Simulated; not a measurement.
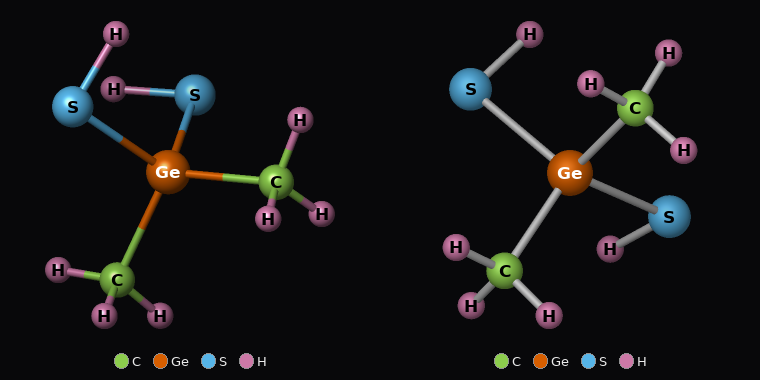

Both panels show the same species.

The computed structure is the end point of a PBE0-D4/def2-TZVP optimisation. No frequency run is at hand to confirm it as a minimum.

### Which formula does it have?

C2H8GeS2, 13 atoms: 2 carbon, 8 hydrogen, 1 germanium and 2 sulfur.

### How many bonds of each kind are drawn?

6 C–H, 2 C–Ge, 2 Ge–S, 2 S–H.

### Give a SMILES string for it.

[CH3][Ge]([CH3])([SH])[SH]

### How many atoms are distinct by symmetry?

7: 2 C, 1 Ge, 2 S, 2 H, 2 H, 2 H, 2 H.

The PBE0-D4/def2-TZVP relaxation behind this (13 atoms in its input) took 21 s on one NVIDIA H100 GPU, with 2 threads of AMD EPYC 7R13. The host and GPU were shared, and the program was a development build.
